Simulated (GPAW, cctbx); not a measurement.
# (CdO)3(YN)3: deformation density and structure factors from DFT

Question: by how much does bonding change the X-ray structure factors of (CdO)3(YN)3, and what does a routine refinement make of it?

The cell is a (CdO)3(YN)3 superlattice along [001] of the rock-salt type, started at the mean lattice constant and relaxed freely, with no substrate. All numbers below are calculated.

## 1. Find the equilibrium geometry

The density hangs on the geometry, so cell and atoms are relaxed first, with the symmetry held. The cutoff is set higher than for the density because stress converges slowly with plane waves.

Settings: GPAW 26.7.0, PBE, 900 eV, 7×7×2 k-points (along the axes of the calculation cell), Fermi–Dirac width 0.05 eV, BFGS to 0.03 eV/Å.

```text
cell
1.0
     3.422396821    0.000000000    0.000000000
     0.000000000    3.422396821    0.000000000
     0.000000000    0.000000000   14.520000000
Cd O Y N
3 3 3 3
Direct
0.000000000 0.000000000 0.833333333
0.500000000 0.500000000 0.000000000
0.000000000 0.000000000 0.166666667
0.500000000 0.500000000 0.833333333
0.000000000 0.000000000 0.000000000
0.500000000 0.500000000 0.166666667
0.500000000 0.500000000 0.333333333
0.000000000 0.000000000 0.500000000
0.500000000 0.500000000 0.666666667
0.000000000 0.000000000 0.333333333
0.500000000 0.500000000 0.500000000
0.000000000 0.000000000 0.666666667
```

```console
$ OMP_NUM_THREADS=1 mpirun -n 4 gpaw python run.py > gpaw.log
```

```text
BFGS:    0      -74.476155        1.222530
BFGS:    1      -74.525114        0.904446
BFGS:    2      -74.583108        0.264125
BFGS:    3      -74.586617        0.264252
...
BFGS:   15      -74.669540        0.050615
BFGS:   16      -74.669878        0.037115
BFGS:   17      -74.670047        0.015073
cell  3.4635 3.4635 14.1048  90.00 90.00 90.00
volume 169.199 A^3, largest force 0.014 eV/A, largest stress 0.17 GPa
```

After 17 steps the volume has changed by -0.5 % and the energy by -0.194 eV; the largest stress left is 0.17 GPa. It took 24 min on 4 cores of Arm Neoverse V1 (shared host), peak memory 2.3 GiB.

Relaxed structure: P4/mmm (no. 123), a = 3.4635 Å, b = 3.4635 Å, c = 14.1048 Å, α = 90.00°, β = 90.00°, γ = 90.00°.

```csv
atom,mult.,x,y,z
Cd1,2,0,0,0.8361
Cd2,1,1/2,1/2,0
Y1,2,1/2,1/2,0.3254
Y2,1,0,0,1/2
O1,2,1/2,1/2,0.8379
O2,1,0,0,0
N1,2,0,0,0.3313
N2,1,1/2,1/2,1/2
```

## 2. The all-electron density

X-rays see the whole electron density, so the PAW density is rebuilt with its core regions. Subtracting spherical free atoms from the same code cancels the cores and leaves the deformation density Δρ, the part due to bonding.

Settings: PBE, 550 eV, 7×7×2 k-points (along the axes of the calculation cell), Fermi–Dirac width 0.05 eV; primitive cell of 12 atoms.

```console
$ OMP_NUM_THREADS=1 mpirun -n 4 gpaw python run.py > gpaw.log
```

```text
|iter:   1|       0s |  -87.477076 | -0.23 |       |
|iter:   2|       3s |  -82.148753 | -1.15 | -0.91 |
|iter:   3|       5s |  -95.155141 | -0.04 | -0.94 |
...
|iter:  13|      35s |  -73.139245c| -6.38 | -3.89 |
|iter:  14|      38s |  -73.139246c| -7.39 | -4.44c|
|iter:  15|      39s |  -73.139243c| -7.61c| -4.91c|
```

```text
grid (40, 40, 160)  electrons 306.000  moved by bonding 3.485 e
deformation density beyond 0.5 A of the nuclei: max 0.228, min -0.093 e/A^3
atom        x       y       z   Voronoi charge  moment
Cd1    0.0000  0.0000  0.8361      0.501       0.00
Cd2    0.5000  0.5000  0.0000      0.425       0.00
Cd3    0.0000  0.0000  0.1639      0.501       0.00
Y 4    0.5000  0.5000  0.3254      0.394       0.00
Y 5    0.0000  0.0000  0.5000      0.437       0.00
Y 6    0.5000  0.5000  0.6746      0.394       0.00
O 7    0.5000  0.5000  0.8379     -0.379       0.00
O 8    0.0000  0.0000  0.0000     -0.428       0.00
O 9    0.5000  0.5000  0.1621     -0.379       0.00
N 10   0.0000  0.0000  0.3313     -0.496       0.00
N 11   0.5000  0.5000  0.5000     -0.473       0.00
N 12   0.0000  0.0000  0.6687     -0.496       0.00
mean inner potential of superposed free atoms 21.569 V
total magnetic moment 0.000 muB
```

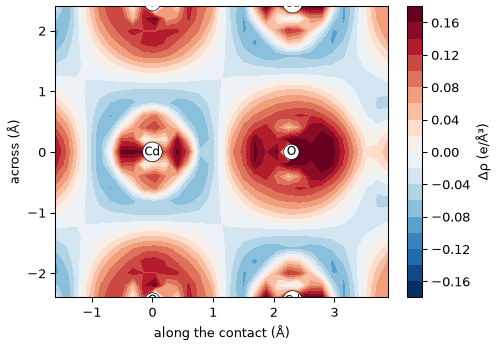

Deformation density in a plane through the shortest contact of the Cd atom at the origin; red gains electrons, blue loses them.

N gains most (-0.49 e) and Cd loses most (+0.48 e), in averages over each element's sites, which isn't the order of electronegativity: valence and coordination count too, and Voronoi cells cut space at the midplane whatever the atoms' sizes. Such charges fall far short of formal ones, since overlapping free atoms already put density on their neighbours. Along the shortest contact from the Cd atom at the map's origin, Cd–O at 2.29 Å, Δρ is -0.01 e/Å³ at the midpoint; the highest value on the line, +0.22, lies at the edge of the range, 0.5 Å from Cd, and is an atomic rather than a bond feature: little piles up between the atoms. At the midpoints of other shortest contacts it is +0.03 (Y–O, 2.30 Å), +0.01 (Cd–N, 2.36 Å), +0.03 (Y–N, 2.38 Å) and -0.03 (Cd–Y, 3.35 Å) e/Å³. Point values carry grid noise of about 0.01 e/Å³. The run needed 15 iterations, 54 s.

## 3. From the density to structure factors

The Fourier components of Δρ, added to those of the free atoms, give the static X-ray structure factors; the Mott–Bethe relation turns them into the Fourier components V of the potential that fast electrons feel.

```text
static structure factors of the conventional cell: F in electrons, V (Mott-Bethe) in volts
   h  k  l      d  |F| table  |F| free   |F| DFT   change   |V| free  |V| DFT  change %
   0  0  1 14.1048    25.647    25.632    25.401   -0.231     1.283    0.040    -96.9
   0  0  2  7.0524     2.886     2.891     2.867   -0.023     0.304    0.335     10.4
   0  0  3  4.7016    11.099    11.088    10.739   -0.349     0.238    0.029    -87.6
   0  0  4  3.5262     6.308     6.323     6.372    0.049     0.428    0.412     -3.8
   1  0  0  3.4635     8.024     8.008     7.916   -0.092     0.003    0.027        -
   1  0  1  3.3636     1.826     1.827     1.862    0.036     0.119    0.108     -9.2
   1  0  2  3.1088     8.562     8.530     8.534    0.004     0.220    0.221      0.5
   0  0  5  2.8210     1.349     1.406     1.743    0.337     0.913    0.840     -8.0
   1  0  3  2.7885   181.796   181.893   179.728   -2.165     6.989    7.445      6.5
   1  0  4  2.4709    28.521    28.501    28.535    0.034     0.844    0.839     -0.7
   1  1  0  2.4491   237.574   237.213   239.007    1.794    11.177   10.885     -2.6
   1  1  1  2.4130    22.625    22.525    22.467   -0.058     0.452    0.462      2.0
   0  0  6  2.3508   230.855   230.490   232.280    1.790    10.668   10.400     -2.5
   1  1  2  2.3135     2.357     2.360     2.374    0.015     0.110    0.107     -2.0
```

The largest X-ray change is -2.17 e on 103, 1.2 % of |F|. For electrons V goes as (Z − F)/g², so a change of F counts against Z − F, which is small at low angle and wherever the atoms' terms cancel: |V| of 001 moves by -96.9 % (1.28 to 0.04 V) against -0.9 % in |F|. These compare absolute values; so weak a component may also change sign. The last three rows still change by up to 1.79 e; the table stops while the angles are still low. The tabulated Hartree–Fock atoms differ from the free DFT atoms by up to 0.36 e, so the choice of reference atom matters too.

## 4. Refining ordinary atoms against data with bonding

Routine crystallography fits spherical atoms. To see the bias, intensities are simulated from tabulated atoms plus the DFT change ΔF, so that bonding alone can misfit (11166 reflections of the full sphere, merged to the counts below, to 0.4 Å, 0.5 % proportional noise plus counting noise, assumed isotropic U as listed, Δρ smeared by the mean U) and refined with cctbx over different ranges.

| range | data | R1 | GooF | U Cd1 (true 0.0058) | U Cd2 (true 0.0058) | U Y1 (true 0.0063) | U Y2 (true 0.0063) | largest shift (Å) | Δρ max, min (e/Å³) |
| --- | --- | --- | --- | --- | --- | --- | --- | --- | --- |
| all data | 935 | 0.0071 | 1.02 | 0.0058 | 0.0058 | 0.0063 | 0.0063 | 0.0011 | 0.66, -0.45 |
| low resolution, d > 0.84 | 130 | 0.0066 | 1.51 | 0.0057 | 0.0057 | 0.0062 | 0.0062 | 0.0014 | 0.29, -0.16 |
| high order, d < 0.75 | 758 | 0.0076 | 0.93 | 0.0058 | 0.0058 | 0.0063 | 0.0063 | 0.0017 | 0.52, -0.39 |
| occupancies free, d > 0.7 | 205 | 0.0053 | 1.22 | 0.0058 | 0.0058 | 0.0062 | 0.0063 | 0.0007 | 0.27, -0.24 |

With all data GooF is 1.02, diluted by the many high-angle data; the misfit shows at low resolution; the top residual peak lies 0.71 Å from N and 1.67 Å from Y. No U is off by more than 3 s.u. at low resolution. With Cd1 held at 1 and the scale free, the other occupancies refine to Cd2 1.001(0.002), Y1 0.999(0.001), Y2 0.999(0.002) and O1 1.030(0.008), on sites that are all full: they absorb part of the misfit, and only ratios to the fixed site mean anything.

## 5. Answer

Bonding moves 3.48 e in the primitive cell of (CdO)3(YN)3 and changes the structure factors of the conventional cell in the table above by at most 2.17 e (103, 1.2 %), and among reflections above 2 % of the strongest by up to 3.1 % (003). The shortest bond, Cd–O, has Δρ = -0.01 e/Å³ at its midpoint. With all data GooF is 1.02, diluted by the many high-angle data. Limits: static density, frozen cores, no spin–orbit coupling.

[Outputs are excerpts: Python notices, other lines and further rows are left out; steps that failed or that the build refused (PBEsol, TPSS) are not shown.]

[Logs are printed without paths, hosts, clocks, repeated set-up lines and the standing remarks that a program may print on its own settings, such as how far it seeks lower states.]
